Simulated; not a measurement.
CH7AlOSi

Input

```
crystal:
  periodic: [false, false, false]
  atoms:
    - {symbol: Al, position_ang: [-0.351753, 0.306518, 0.352981]}
    - {symbol: Si, position_ang: [1.392272, -1.425780, 0.225780]}
    - {symbol: C, position_ang: [-1.079245, 1.242713, -1.186618]}
    - {symbol: H, position_ang: [-0.289732, 1.743644, -1.755790]}
    - {symbol: O, position_ang: [-0.976023, 0.726240, 1.879490]}
    - {symbol: H, position_ang: [1.740645, -1.991821, 1.561658]}
    - {symbol: H, position_ang: [0.970422, -2.568062, -0.637554]}
    - {symbol: H, position_ang: [2.654137, -0.890062, -0.364916]}
    - {symbol: H, position_ang: [-1.566038, 0.545797, -1.876659]}
    - {symbol: H, position_ang: [-1.814556, 1.994093, -0.889216]}
    - {symbol: H, position_ang: [-0.680129, 0.316821, 2.690944]}
basis:
  gaussian: {orbitals: def2-TZVPP}
hamiltonian: {xc: pbe0, dispersion: d4}
output: {orbitals: {seedname: orbitals}}
```

Launched as:

```sh
dft run in.yaml --threads 4 --pin off --events-out ev --progress --plain --max-ram 9574MiB
```

The reactant side of a reaction path; geometry: PBE0-D4/def2-TZVP.

Level of theory: RKS PBE0-D4/def2-TZVPP.

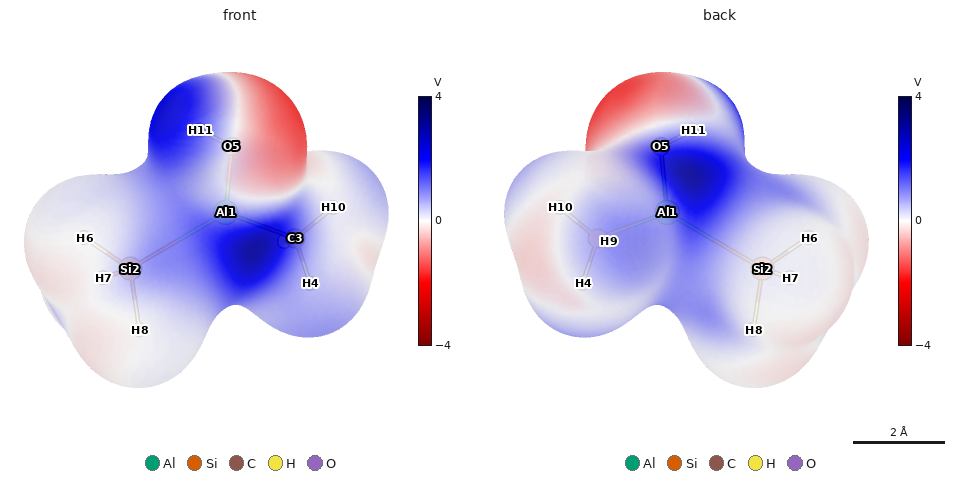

Figure 1. The molecular electrostatic potential painted on the density surface at 0.002 e/bohr³, seen from the front and from behind; red is negative and blue positive.

**Describe the electrostatic potential map.**

The most negative region (about −1.5 V, or −35 kcal/mol for a unit charge) lies over O5, the most positive (about +3.0 V, or +69 kcal/mol for a unit charge) over Al1. O5 is a likely acceptor of a hydrogen bond.

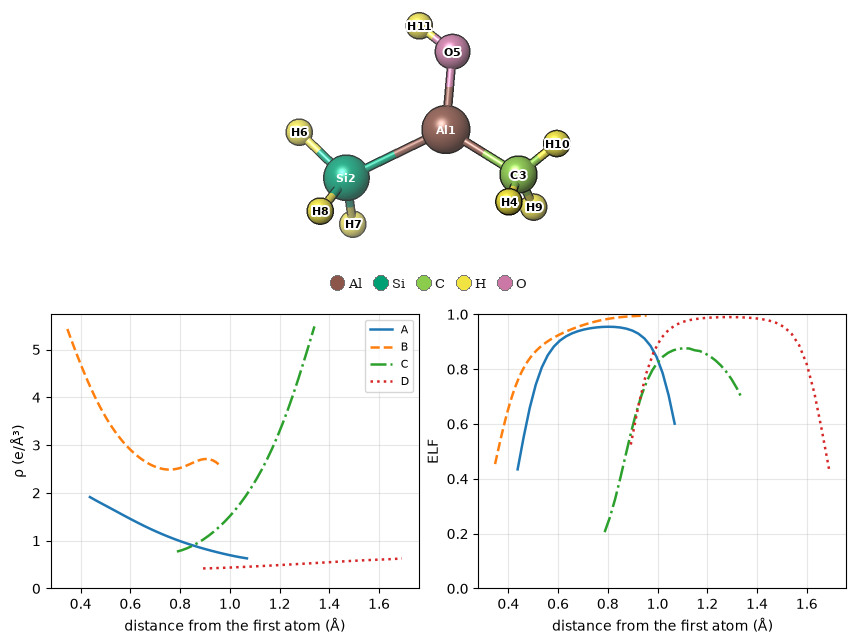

Figure 2. Total electron density and electron localisation function along straight lines between neighbouring atoms. The curves leave out the atomic cores. The structure is drawn too.

**Which curve belongs to which contact (Al–O, Al–Si, C–Al and O–H)? The first atom named is at distance zero.**

Curve A: C–Al (1.94 Å): ρ at the midpoint is about 0.73 e/Å³; the ELF peaks at about 0.95 between the atoms, as expected for a polar covalent bond. Curve B: O–H (0.96 Å): the density is about 3.8 e/Å³ at the midpoint; the ELF climbs to about 1 towards the hydrogen, as it does in any bond to H; a covalent bond by its length. Curve C: Al–O (1.70 Å): ρ is about 0.9 e/Å³ halfway; the ELF peaks at about 0.90 in the valence shell of O, 0.6 Å from its nucleus, and is about 0.40 at the midpoint. Curve D: Al–Si (2.46 Å): the density is about 0.5 e/Å³ at the midpoint; the ELF peaks at about 1 between the atoms, as expected for a covalent bond.

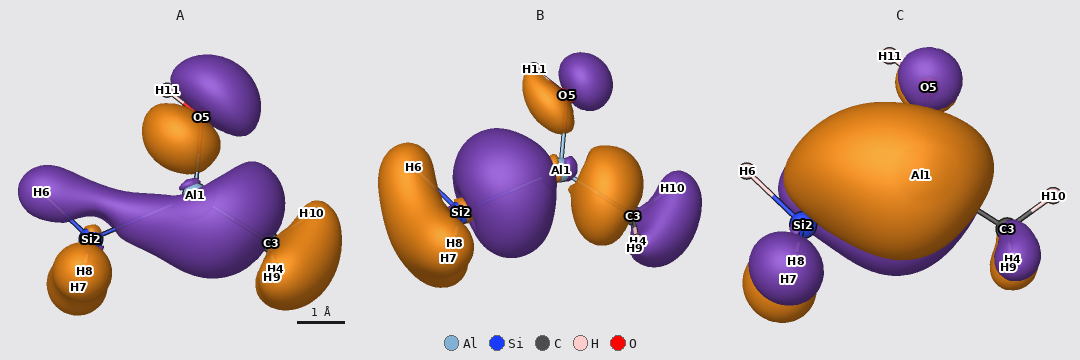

Figure 3. Three frontier orbitals at ±0.08 Å⁻³ᐟ² (orange and purple are the two phases), in no order.

**Which picture is the HOMO−1, the HOMO and the LUMO?**

A is the HOMO−1 (−9.06 eV). By Hirshfeld shares it lies mainly on C3 (about 30 %), O5 (about 25 %), Al1 (about 20 %) and Si2 (about 5 %). B is the HOMO (−7.30 eV). It lies mainly on Si2 (about 35 %), Al1 (about 25 %), C3 (about 15 %) and O5 (about 5 %). C is the LUMO (−1.06 eV). Its weight (Hirshfeld) is mainly on Al1 (about 55 %) and Si2 (about 20 %).

**What is the HOMO–LUMO gap?**

6.24 eV between the orbital energies.

Run time: the PBE0-D4/def2-TZVPP run behind this (11 atoms in its input) took 2.5 s of wall time on 4 threads of Arm Neoverse V1. The host was shared, so the time is rough. The program was a development build.
